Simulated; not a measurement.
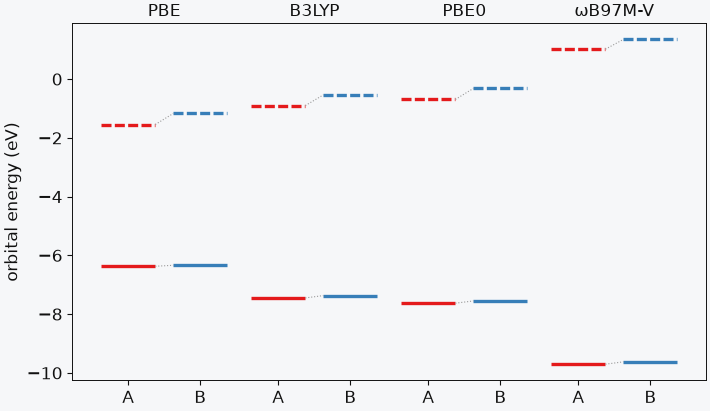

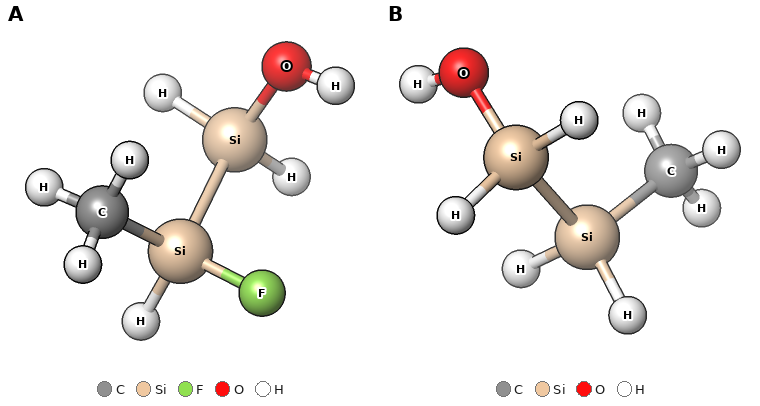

One change: A, CH₇FOSi₂ (SMILES C[Si@H](F)[SiH2]O), becomes B, CH₈OSi₂ (SMILES C[SiH2][SiH2]O). F on Si is replaced by H. HOMO (solid) and LUMO (dashed) computed in def2-TZVPP at PBE0-D4/def2-TZVP geometries, both minima by their frequencies, gas phase. Empty levels above zero depend strongly on the basis.

> What does the change do to HOMO and LUMO?

PBE: the HOMO rises by 0.03 eV, the LUMO rises by 0.38 eV, and the separation goes from 4.82 to 5.17 eV. B3LYP: the HOMO rises by 0.08 eV, the LUMO rises by 0.36 eV, and the separation goes from 6.55 to 6.83 eV. PBE0: the HOMO rises by 0.08 eV, the LUMO rises by 0.38 eV, and the separation goes from 6.94 to 7.23 eV. ωB97M-V: the HOMO rises by 0.08 eV, the LUMO rises by 0.33 eV, and the separation goes from 10.72 to 10.97 eV.

> Do the functionals agree on the effect?

They agree on the direction for both levels; the HOMO shift lies between 0.03 and 0.08 eV and the LUMO shift between 0.33 and 0.38 eV, while the separations themselves differ by up to 5.9 eV between functionals.

Caveats: one conformer of each flexible molecule.
